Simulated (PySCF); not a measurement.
## C7H7O3Ru (charge +1): geometry relaxation

- system: C7H7O3Ru, charge +1
- method: PBE0-D3(BJ)/def2-SVP geometry optimisation, gas phase (PySCF 2.14.0)

It belongs to a series of runs on one base structure; here: one ligand: CO to H2O.

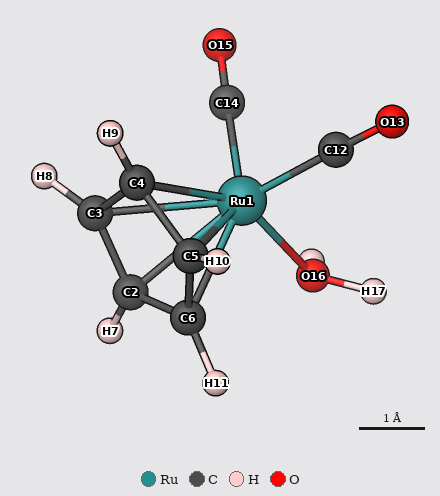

Figure 1. The starting structure (ball-and-stick view, seen at a tilt; atoms are numbered from 1 in the order of the input). Sticks mark near contacts. Bond lengths as drawn: C–C 1.39 to 1.60 Å, C–H 1.04 to 1.11 Å, C–O 1.07 to 1.10 Å, C–Ru 1.82 to 2.30 Å, H–O 0.98 to 0.99 Å and O–Ru 2.27 Å.

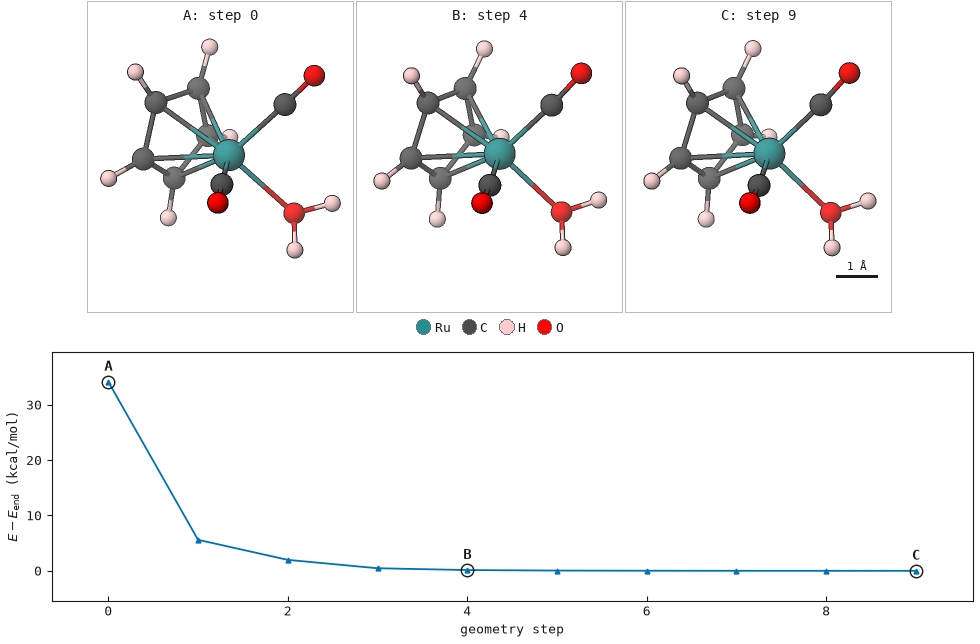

Figure 2. Frames of the relaxation (ball-and-stick view, seen at a tilt) above the curves, on which the letters mark them (steps are counted from 0).

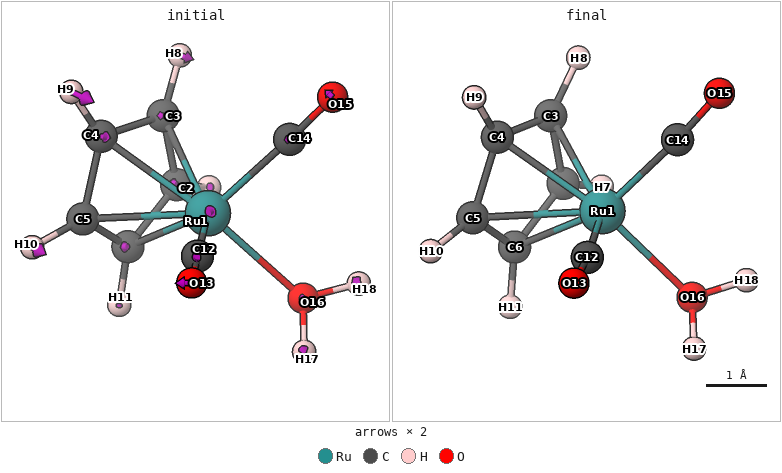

Figure 3. Before (left) and after (right) the relaxation, at one scale (ball-and-stick view, seen at a tilt). The pink arrows give the displacements, magnified 2 times. The energy falls by 34.2 kcal/mol in 9 geometry steps. Largest force component: 8.6 eV/Å at the start, 0.011 eV/Å at the end. H9 moves most after the best rigid fit: 0.28 Å. By element the largest moves are H 0.28 Å, O 0.15 Å, Ru 0.13 Å, C 0.11 Å. Among the contacts that change: C3–C4 1.597 → 1.437 Å, Ru1–O16 2.274 → 2.182 Å, Ru1–C14 1.967 → 1.891 Å, Ru1–C6 2.173 → 2.240 Å. Among the angles that change: Ru1–C4–H9 138.4° → 125.0°, Ru1–C3–H8 132.6° → 123.3°, Ru1–C5–H10 131.8° → 123.3°. (Atoms are counted from 1 in the order of the input.)

These pictures come from the run below.

## Input
```
{"job": {"xc": "PBE0", "basis": "def2-SVP", "d3": "d3bj", "grid": 1, "maxiter": 40, "shake": 0.03, "kind": "geom"}, "charge": 1, "multiplicity": 1}
Ru     0.188120     0.060300    -0.513450
C     -1.145940    -0.151600     1.290260
C     -0.576380     1.109070     1.379830
C      1.009170     0.921900     1.372070
C      1.135230    -0.525160     1.356260
C     -0.108810    -1.131530     1.279080
H     -2.159990    -0.343460     1.390440
H     -0.964530     2.080630     1.554750
H      1.647210     1.689550     1.662740
H      2.096530    -0.987140     1.567960
H     -0.297380    -2.219900     1.396670
C      1.640670    -0.200110    -1.586640
O      2.483400    -0.381660    -2.221100
C     -0.330420     1.644090    -1.558040
O     -0.547910     2.552130    -2.139670
O     -1.260670    -1.235400    -1.694170
H     -0.866470    -1.977600    -2.221500
H     -1.998150    -0.887180    -2.237740
```

The first line tells a small driver script what to run in PySCF; the rest is the geometry in Å.

Command:
```bash
OMP_NUM_THREADS=1 python <driver script> task.json out
```

## Log
```
step   0  E = -590.40920115  max force = 0.167338
step   1  E = -590.45471810  max force = 0.031721
step   2  E = -590.46049136  max force = 0.013200
step   3  E = -590.46290588  max force = 0.014306
step   4  E = -590.46342576  max force = 0.008692
step   5  E = -590.46357679  max force = 0.001782
step   6  E = -590.46362073  max force = 0.002369
step   7  E = -590.46364249  max force = 0.002246
step   8  E = -590.46364902  max force = 0.000809
step   9  E = -590.46365008  max force = 0.000204
optimisation converged
```

## Trajectory as extended XYZ (Å, eV, eV/Å), 10 frames, from step=0 to step=9
```
18
Properties=species:S:1:pos:R:3:forces:R:3 step=0 energy=-16065.85268
Ru    0.1881    0.0603   -0.5134   -2.8063   1.8983   0.3143
C    -1.1459   -0.1516    1.2903    1.6046   0.8569   0.4278
C    -0.5764    1.1091    1.3798    4.7993  -0.8392   0.2180
C     1.0092    0.9219    1.3721   -6.0489  -2.5539  -0.8589
C     1.1352   -0.5252    1.3563    1.6986   1.6560   1.0160
C    -0.1088   -1.1315    1.2791   -0.5727  -2.0365   0.5190
H    -2.1600   -0.3435    1.3904   -2.2382  -0.5137  -0.1948
H    -0.9645    2.0806    1.5548   -0.9561   0.9607  -0.2485
H     1.6472    1.6896    1.6627    1.6539   1.3947   0.0941
H     2.0965   -0.9871    1.5680    0.0534  -0.4439  -0.4120
H    -0.2974   -2.2199    1.3967    0.1962   0.6235  -0.4029
C     1.6407   -0.2001   -1.5866   -7.0989   1.2108   5.4044
O     2.4834   -0.3817   -2.2211    8.6049  -1.7064  -6.3431
C    -0.3304    1.6441   -1.5580    1.6832  -4.5389   2.5704
O    -0.5479    2.5521   -2.1397   -1.1143   3.8921  -2.3127
O    -1.2607   -1.2354   -1.6942    0.4848  -0.6418  -0.8592
H    -0.8665   -1.9776   -2.2215   -0.5343   0.9080   0.6597
H    -1.9982   -0.8872   -2.2377    0.5908  -0.1267   0.4085
18
Properties=species:S:1:pos:R:3:forces:R:3 step=1 energy=-16067.09126
Ru    0.1528    0.0616   -0.5007   -1.1076   0.6513  -0.5339
C    -1.1549   -0.1437    1.3338   -0.3721  -0.2838   0.1056
C    -0.5411    1.1091    1.3855    1.6312  -0.0278   0.2260
C     0.9054    0.8866    1.3461   -0.8785   0.5155   0.4552
C     1.1300   -0.5291    1.3764    0.3088   0.2772   0.4679
C    -0.1272   -1.1598    1.3093   -0.0584  -0.2678   0.4386
H    -2.2280   -0.3341    1.4098    0.0620  -0.0109  -0.2801
H    -0.9449    2.1161    1.5131   -0.3925  -0.1979  -0.2956
H     1.5911    1.7009    1.5827    0.3413  -0.1974  -0.4039
H     2.1057   -0.9953    1.5272   -0.0832  -0.1197  -0.2886
H    -0.3073   -2.2316    1.3805   -0.0001  -0.0498  -0.2087
C     1.6649   -0.2363   -1.6146   -1.5037   0.1918   1.2336
O     2.5622   -0.4193   -2.2652    1.4233  -0.2285  -0.9665
C    -0.3257    1.6122   -1.5201    0.7351  -1.1143   0.4841
O    -0.5686    2.5548   -2.0885   -0.3520   0.9128  -0.4458
O    -1.2157   -1.2068   -1.6794    0.2438  -0.1323  -0.0448
H    -0.8251   -1.9224   -2.1978   -0.0134  -0.0393   0.0195
H    -1.9297   -0.8460   -2.2204    0.0162   0.1210   0.0375
18
Properties=species:S:1:pos:R:3:forces:R:3 step=2 energy=-16067.24836
Ru    0.1291    0.0666   -0.4886   -0.6788   0.1088  -0.3880
C    -1.1705   -0.1518    1.3390    0.1232  -0.1564   0.0102
C    -0.5185    1.0962    1.3804   -0.2836   0.4635   0.2058
C     0.8924    0.8965    1.3413    0.3606   0.0726   0.5002
C     1.1155   -0.5205    1.3975    0.1118  -0.1784   0.1858
C    -0.1419   -1.1707    1.3355    0.1375   0.1996   0.2942
H    -2.2495   -0.3370    1.3681    0.1878   0.0955  -0.1386
H    -0.9547    2.0953    1.4559   -0.2712  -0.1655  -0.1816
H     1.6172    1.7010    1.5008    0.0544  -0.2593  -0.2437
H     2.0902   -0.9978    1.4996   -0.0071  -0.0825  -0.1672
H    -0.3163   -2.2445    1.3727    0.0335  -0.0569  -0.1052
C     1.6532   -0.2403   -1.5763    0.0986  -0.0909   0.0319
O     2.5806   -0.4166   -2.2123   -0.1224   0.0573   0.1444
C    -0.3056    1.6010   -1.5047    0.1634   0.1160  -0.1160
O    -0.5600    2.5598   -2.0605   -0.0163  -0.0158   0.0416
O    -1.2008   -1.1957   -1.6710    0.1166  -0.0862   0.0109
H    -0.8122   -1.9093   -2.1897    0.0201  -0.1032  -0.0627
H    -1.9047   -0.8153   -2.2101   -0.0282   0.0817  -0.0220
18
Properties=species:S:1:pos:R:3:forces:R:3 step=3 energy=-16067.31406
Ru    0.1077    0.0710   -0.4793   -0.2404  -0.0127  -0.1633
C    -1.1682   -0.1472    1.3421    0.0204  -0.0893   0.0638
C    -0.5298    1.1123    1.3844   -0.0587  -0.0477   0.0448
C     0.8871    0.8956    1.3577    0.3502   0.0599   0.2175
C     1.1162   -0.5253    1.4153   -0.3000   0.0129   0.0223
C    -0.1446   -1.1696    1.3631    0.1499   0.2158   0.0666
H    -2.2446   -0.3297    1.3285    0.0704   0.0448  -0.0251
H    -1.0121    2.0919    1.4024   -0.0409  -0.0822  -0.0363
H     1.6480    1.6736    1.4510   -0.0411  -0.0876  -0.0834
H     2.0870   -1.0188    1.4652    0.0148   0.0155  -0.0371
H    -0.3162   -2.2452    1.3725   -0.0069  -0.0171  -0.0326
C     1.6463   -0.2487   -1.5337    0.7357  -0.1585  -0.4789
O     2.6003   -0.4204   -2.1423   -0.7320   0.1357   0.5313
C    -0.2894    1.6035   -1.5061   -0.1123   0.5273  -0.2445
O    -0.5423    2.5716   -2.0554    0.1571  -0.4295   0.2242
O    -1.1974   -1.1943   -1.6758    0.0432  -0.0705  -0.0058
H    -0.8118   -1.9086   -2.1983   -0.0057  -0.0276  -0.0374
H    -1.8924   -0.7948   -2.2137   -0.0038   0.0109  -0.0261
18
Properties=species:S:1:pos:R:3:forces:R:3 step=4 energy=-16067.32821
Ru    0.0974    0.0730   -0.4781   -0.1333   0.0130  -0.0461
C    -1.1707   -0.1460    1.3490    0.0304  -0.0200   0.0432
C    -0.5311    1.1125    1.3900   -0.0134   0.0176  -0.0253
C     0.8904    0.8987    1.3660    0.0273  -0.0392   0.0449
C     1.1071   -0.5218    1.4218   -0.0200  -0.0452  -0.0275
C    -0.1490   -1.1653    1.3732    0.0310   0.0494  -0.0161
H    -2.2457   -0.3245    1.3250    0.0064   0.0285   0.0109
H    -1.0285    2.0829    1.3913    0.0036   0.0035   0.0097
H     1.6621    1.6652    1.4342   -0.0376   0.0035  -0.0165
H     2.0767   -1.0195    1.4545    0.0152   0.0171   0.0040
H    -0.3199   -2.2416    1.3732    0.0031   0.0001  -0.0031
C     1.6451   -0.2539   -1.5150    0.4470  -0.0981  -0.3041
O     2.6105   -0.4265   -2.0992   -0.4417   0.0771   0.3141
C    -0.2809    1.6111   -1.5106   -0.0772   0.2467  -0.0896
O    -0.5170    2.5800   -2.0616    0.1062  -0.2320   0.1134
O    -1.1992   -1.1998   -1.6901    0.0502  -0.0260   0.0098
H    -0.8133   -1.9125   -2.2158   -0.0041   0.0069  -0.0088
H    -1.8904   -0.7952   -2.2300    0.0069  -0.0027  -0.0130
18
Properties=species:S:1:pos:R:3:forces:R:3 step=5 energy=-16067.33232
Ru    0.0892    0.0732   -0.4787   -0.0916   0.0212   0.0304
C    -1.1733   -0.1427    1.3557   -0.0162  -0.0236   0.0053
C    -0.5338    1.1150    1.3924   -0.0054  -0.0047  -0.0280
C     0.8865    0.8977    1.3678    0.0261  -0.0391  -0.0233
C     1.1019   -0.5229    1.4203    0.0458  -0.0001  -0.0350
C    -0.1540   -1.1632    1.3748   -0.0227  -0.0264  -0.0179
H    -2.2482   -0.3163    1.3336   -0.0251   0.0045   0.0152
H    -1.0334    2.0840    1.3910    0.0163   0.0208   0.0219
H     1.6592    1.6620    1.4264   -0.0001   0.0391   0.0051
H     2.0721   -1.0203    1.4461    0.0022   0.0167   0.0160
H    -0.3260   -2.2394    1.3714   -0.0028   0.0057   0.0079
C     1.6412   -0.2609   -1.5059    0.0500  -0.0122  -0.0427
O     2.6128   -0.4369   -2.0707   -0.0337   0.0021   0.0400
C    -0.2750    1.6146   -1.5113    0.0020  -0.0184   0.0248
O    -0.4898    2.5838   -2.0654    0.0236   0.0243  -0.0193
O    -1.1957   -1.2022   -1.6998    0.0240  -0.0184  -0.0004
H    -0.8056   -1.9115   -2.2273    0.0019   0.0118   0.0036
H    -1.8843   -0.7972   -2.2428    0.0056  -0.0033  -0.0038
18
Properties=species:S:1:pos:R:3:forces:R:3 step=6 energy=-16067.33352
Ru    0.0839    0.0730   -0.4790   -0.0642   0.0288   0.0317
C    -1.1778   -0.1417    1.3592    0.0186  -0.0071  -0.0123
C    -0.5356    1.1152    1.3930    0.0085   0.0039  -0.0151
C     0.8852    0.8971    1.3657   -0.0189  -0.0366  -0.0257
C     1.0989   -0.5238    1.4171    0.0261   0.0130  -0.0263
C    -0.1587   -1.1628    1.3741   -0.0123  -0.0191  -0.0084
H    -2.2535   -0.3125    1.3417   -0.0107  -0.0011   0.0113
H    -1.0324    2.0858    1.3953    0.0113   0.0119   0.0143
H     1.6568    1.6632    1.4218   -0.0001   0.0200   0.0076
H     2.0696   -1.0202    1.4419   -0.0013   0.0020   0.0124
H    -0.3319   -2.2387    1.3712   -0.0009   0.0007   0.0080
C     1.6388   -0.2651   -1.5017   -0.1148   0.0172   0.0691
O     2.6139   -0.4443   -2.0562    0.1218  -0.0233  -0.0643
C    -0.2703    1.6171   -1.5118    0.0262  -0.0808   0.0421
O    -0.4693    2.5878   -2.0681   -0.0050   0.0803  -0.0432
O    -1.1937   -1.2036   -1.7044    0.0076  -0.0151  -0.0040
H    -0.7991   -1.9098   -2.2324    0.0055   0.0060   0.0035
H    -1.8813   -0.7998   -2.2496    0.0026  -0.0006  -0.0009
18
Properties=species:S:1:pos:R:3:forces:R:3 step=7 energy=-16067.33411
Ru    0.0787    0.0731   -0.4793   -0.0315   0.0224   0.0116
C    -1.1800   -0.1403    1.3619   -0.0065  -0.0033  -0.0150
C    -0.5364    1.1161    1.3936   -0.0110  -0.0018  -0.0029
C     0.8831    0.8962    1.3628    0.0137  -0.0101  -0.0142
C     1.0963   -0.5246    1.4135    0.0094   0.0045  -0.0122
C    -0.1625   -1.1630    1.3736    0.0081   0.0067  -0.0005
H    -2.2564   -0.3091    1.3495   -0.0004  -0.0035   0.0060
H    -1.0300    2.0886    1.4004    0.0035   0.0000   0.0053
H     1.6537    1.6640    1.4176    0.0014  -0.0003   0.0062
H     2.0672   -1.0205    1.4382   -0.0009  -0.0046   0.0064
H    -0.3369   -2.2387    1.3722   -0.0004   0.0012   0.0056
C     1.6357   -0.2689   -1.4980   -0.1155   0.0175   0.0754
O     2.6142   -0.4509   -2.0456    0.1154  -0.0206  -0.0679
C    -0.2660    1.6191   -1.5123    0.0210  -0.0464   0.0165
O    -0.4521    2.5921   -2.0698   -0.0094   0.0450  -0.0204
O    -1.1927   -1.2053   -1.7083   -0.0023  -0.0092  -0.0012
H    -0.7928   -1.9083   -2.2366    0.0050   0.0026   0.0016
H    -1.8794   -0.8028   -2.2555    0.0005  -0.0001  -0.0004
18
Properties=species:S:1:pos:R:3:forces:R:3 step=8 energy=-16067.33428
Ru    0.0760    0.0735   -0.4795   -0.0090   0.0103  -0.0042
C    -1.1812   -0.1399    1.3628    0.0081   0.0056  -0.0073
C    -0.5366    1.1162    1.3937   -0.0019   0.0019   0.0036
C     0.8832    0.8956    1.3607    0.0018   0.0053  -0.0053
C     1.0961   -0.5250    1.4111   -0.0093   0.0043  -0.0005
C    -0.1635   -1.1624    1.3734    0.0086  -0.0050   0.0007
H    -2.2579   -0.3084    1.3534    0.0051  -0.0030   0.0029
H    -1.0286    2.0894    1.4033   -0.0001  -0.0020  -0.0003
H     1.6535    1.6639    1.4155    0.0000  -0.0056   0.0034
H     2.0667   -1.0215    1.4360   -0.0024  -0.0053   0.0020
H    -0.3385   -2.2379    1.3735    0.0001  -0.0023   0.0019
C     1.6337   -0.2702   -1.4964   -0.0416   0.0041   0.0294
O     2.6138   -0.4533   -2.0423    0.0374  -0.0058  -0.0244
C    -0.2643    1.6201   -1.5128    0.0075   0.0015  -0.0055
O    -0.4455    2.5947   -2.0701   -0.0040   0.0008   0.0026
O    -1.1932   -1.2061   -1.7094   -0.0033  -0.0055   0.0030
H    -0.7902   -1.9072   -2.2378    0.0030   0.0007  -0.0009
H    -1.8800   -0.8046   -2.2573   -0.0001   0.0001  -0.0012
18
Properties=species:S:1:pos:R:3:forces:R:3 step=9 energy=-16067.33431
Ru    0.0751    0.0738   -0.4797   -0.0024   0.0071  -0.0068
C    -1.1803   -0.1397    1.3632   -0.0057   0.0023  -0.0018
C    -0.5360    1.1165    1.3940    0.0012  -0.0031   0.0032
C     0.8837    0.8957    1.3599    0.0003   0.0025  -0.0022
C     1.0963   -0.5250    1.4102    0.0021  -0.0007   0.0022
C    -0.1630   -1.1626    1.3734    0.0052   0.0047  -0.0002
H    -2.2568   -0.3086    1.3553    0.0015  -0.0012   0.0012
H    -1.0279    2.0897    1.4046   -0.0018  -0.0017  -0.0014
H     1.6542    1.6638    1.4148    0.0013  -0.0043   0.0017
H     2.0666   -1.0220    1.4351   -0.0003  -0.0022  -0.0002
H    -0.3380   -2.2382    1.3741    0.0004   0.0007   0.0006
C     1.6323   -0.2704   -1.4967    0.0036  -0.0029  -0.0004
O     2.6125   -0.4536   -2.0433   -0.0057   0.0015   0.0016
C    -0.2646    1.6208   -1.5131    0.0009   0.0105  -0.0061
O    -0.4457    2.5958   -2.0697   -0.0001  -0.0104   0.0066
O    -1.1940   -1.2066   -1.7093   -0.0018  -0.0035   0.0045
H    -0.7898   -1.9068   -2.2379    0.0013   0.0010  -0.0012
H    -1.8810   -0.8056   -2.2572    0.0001  -0.0001  -0.0013
```

## Results in brief

```tsv
quantity	value
outcome	converged
total energy	−590.463650 hartree
point group	Cs
hardware	1 CPU thread, shared host
wall time	5.9 min
peak memory	1.2 GiB
```

## Notes

The run takes a singlet; with an open-shell metal another spin state may lie lower.

Hardware: one thread of Arm Neoverse V2. The machine was shared with other jobs.
